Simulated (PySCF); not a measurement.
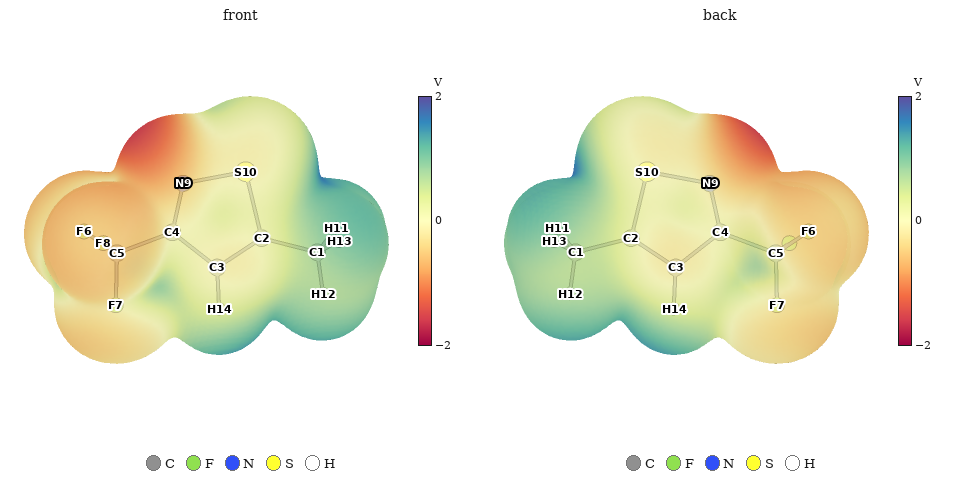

Figure 1: C5H4F3NS (SMILES Cc1cc(C(F)(F)F)ns1). The electrostatic potential painted on the density surface at 0.002 e/bohr³, seen from the front and from behind; the colour scale runs from red (negative) to blue (positive).

Geometry: GFN2-xTB, MD frame at 250 fs, 300 K.

These are results of PBE0/pcSseg-1, SCF density, gas phase, non-relativistic (PySCF 2.14.0), not measurements.

```xyz
14

C    -2.6567    0.1624    0.2900
C    -1.2633   -0.3065    0.1370
C    -0.0942    0.3383   -0.1521
C     1.0113   -0.6287   -0.1331
C     2.4477   -0.2181   -0.4183
F     2.9652   -0.9408   -1.3780
F     2.4812    1.0640   -0.8435
F     3.1423   -0.3603    0.7408
N     0.6810   -1.8348    0.1423
S    -0.9129   -1.9974    0.4538
H    -3.3782   -0.4832   -0.2201
H    -2.7874    1.1994    0.0160
H    -2.9315    0.0415    1.3413
H    -0.0921    1.3821   -0.3189
```

Q: Describe the electrostatic potential map.

A: The most negative region (about −1.5 V) lies over N9, the most positive (about +1.6 V) over C1 and S10. N9 is a likely acceptor of a hydrogen bond.

The PBE0/pcSseg-1 NMR shielding run behind this (14 atoms in its input) took 37 s of wall time on one thread of Intel Xeon Platinum 8488C, with a peak memory of 0.85 GiB. The host was shared, so the time is rough.
